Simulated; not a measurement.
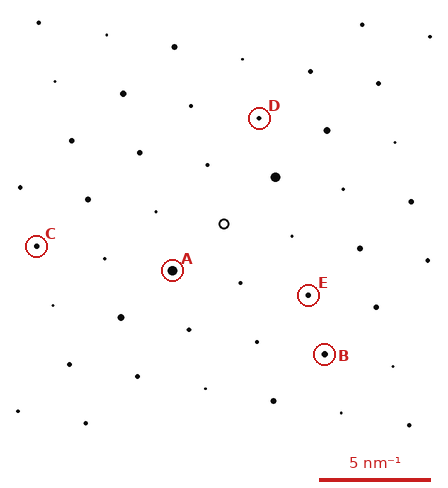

Computed electron diffraction pattern, 200 kV, single scattering only, B = 0.8 Å². The zone axis points towards the electron source and the pattern is seen from the source side.

CmTe₂, space group C2/m (No. 12), a = 7.22 Å, b = 4.16 Å, c = 6.84 Å, β = 91.11°. Structure: the input geometry of an electronic-structure calculation (not necessarily at equilibrium); the starting structure was generated, so it need not be a known form of this composition.

Spot A is indexed -1 1 -1 and spot B -5 -1 1.

Q: What are the indices of the remaining marked spots?

A: C = (7/3)A − (2/3)B = 1 3 -3 (d = 1.171 Å). D = −(4/3)A − (1/3)B = 3 -1 1 (d = 1.984 Å). E = −(1/3)A + (2/3)B = -3 -1 1 (d = 2.002 Å).

Q: Find the zone axis.

A: The cross product of A and B is parallel to [011]; every spot obeys hu + kv + lw = 0.

Q: What are the spacings of A and B and the angle between them?

A: d(A) = 3.177 Å, d(B) = 1.343 Å, and the angle is 85.5°.

The PBEsol fixed-volume relaxation behind this (3 atoms in its input) was stopped at its time limit after 2.4 min of wall time on 4 threads (processor not recorded). The program was a development build.
